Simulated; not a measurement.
## Electronic structure of C2H5BO in real space

```yaml
atoms:
  - { symbol: B, position_ang: [-0.4414, 0.6451, -0.9055] }
  - { symbol: C, position_ang: [0.2517, 0.5807, 0.5124] }
  - { symbol: C, position_ang: [0.1080, -0.9187, 0.2246] }
  - { symbol: O, position_ang: [-0.5239, -0.7069, -1.0687] }
  - { symbol: H, position_ang: [-0.8275, 1.4507, -1.6984] }
  - { symbol: H, position_ang: [-0.3178, 0.9489, 1.3665] }
  - { symbol: H, position_ang: [1.2766, 0.9458, 0.5871] }
  - { symbol: H, position_ang: [-0.5649, -1.4713, 0.8831] }
  - { symbol: H, position_ang: [1.0392, -1.4744, 0.0988] }
```

Geometry: PBE0-D4/def2-TZVP.

The calculation used RKS PBE0-D4/def2-TZVPP.

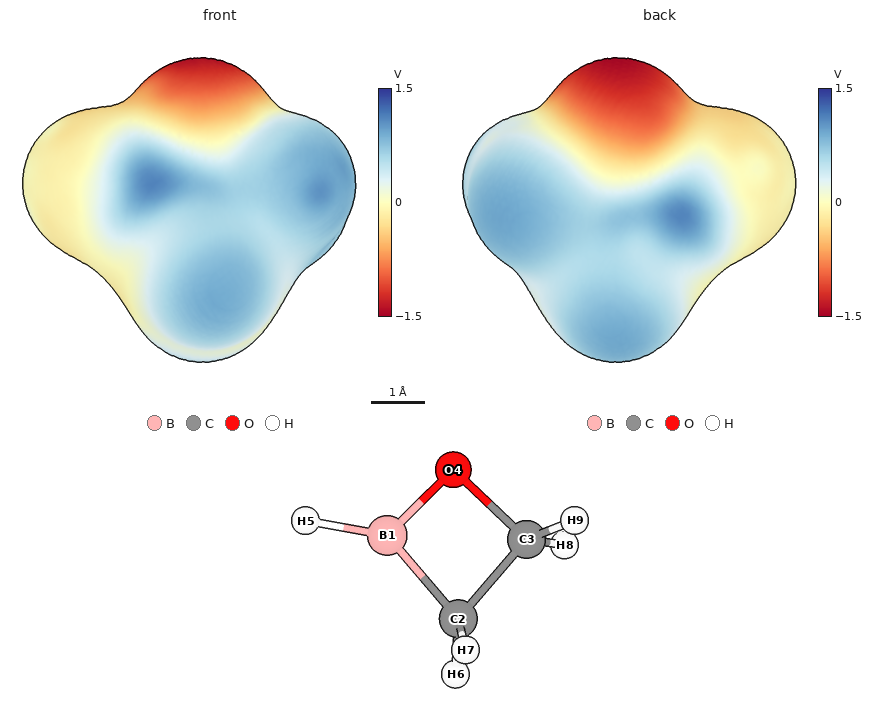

Figure 1. The electrostatic potential painted on the density surface at 0.002 e/bohr³, seen from the front and from behind; red is negative and blue positive. The bare structure is drawn below in the same view.

Describe the electrostatic potential map.

Answer. The most negative region (about −1.4 V) lies over O4, the most positive (about +1.1 V) over B1 and H9. O4 is a likely acceptor of a hydrogen bond.

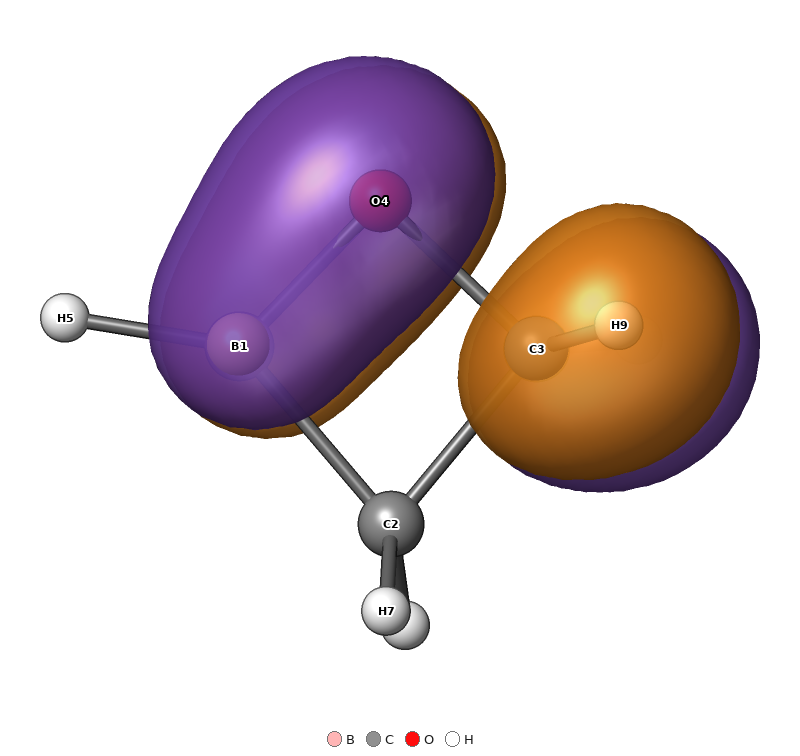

Figure 2. The HOMO−1 at ±0.1 Å⁻³ᐟ² (orange and purple are the two phases), seen across its widest extent.

What is the character of this orbital?

Answer. It lies mainly on O4 (about 50 %), C3 (about 15 %), B1 (about 10 %), H8 (about 10 %) and H9 (about 10 %). Its energy is −9.15 eV.

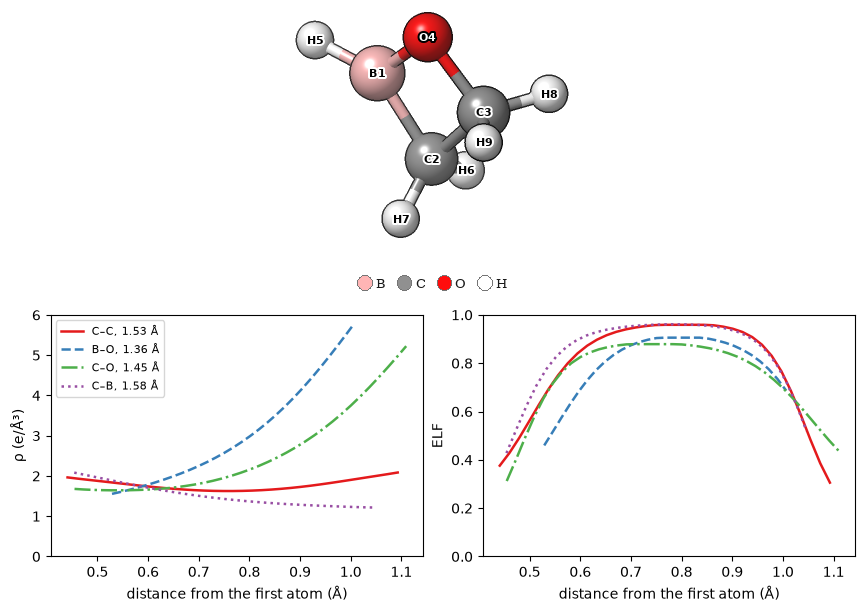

Figure 3. Electron density and ELF along straight lines between neighbouring atoms. The curves leave out the atomic cores. The structure is drawn too.

Compare the contacts.

Answer. C–C (1.53 Å): the density is about 1.6 e/Å³ at the midpoint; the ELF peaks at about 0.95 between the atoms: a covalent bond.
B–O (1.36 Å): ρ at the midpoint is about 2.2 e/Å³; the ELF peaks at about 0.90 between the atoms (a polar covalent bond).
C–O (1.45 Å): ρ is about 1.9 e/Å³ halfway, with its minimum of 1.6 e/Å³ about 0.5 Å from C; the ELF peaks at about 0.90 between the atoms: a polar covalent bond.
C–B (1.58 Å): the density is about 1.4 e/Å³ at the midpoint; the ELF peaks at about 0.95 between the atoms (a shared electron pair).

Cost: the PBE0-D4/def2-TZVPP run behind this (9 atoms in its input) took 2.7 s of wall time on 2 threads of Arm Neoverse V1. Command: `dft run in.yaml --threads 2 --pin off --events-out ev --progress --plain --max-ram 4352MiB`. The host was shared, and the program was a development build.
